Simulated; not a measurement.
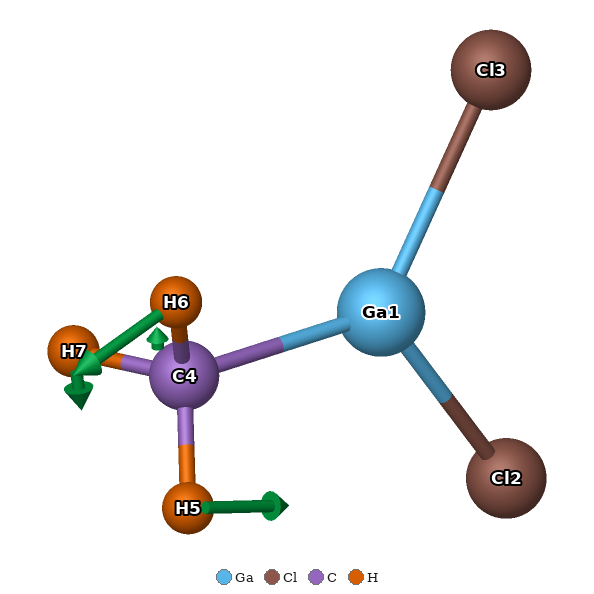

The arrows show one normal mode. Harmonic vibrations computed with RKS PBE0-D4/def2-TZVP at a stationary point of the same level.

### Describe the motion.

Mostly Ga–C–H bending.

### Estimate its harmonic wavenumber.

771 cm⁻¹; it is mode 9 of 15 counted from the lowest.

Time and hardware: a run of the PBE0-D4/def2-TZVP vibrational analysis behind this (7 atoms in its input) took 43 s of wall time on 8 threads of Arm Neoverse V2. The host was shared, so the time is rough. The program was a development build.
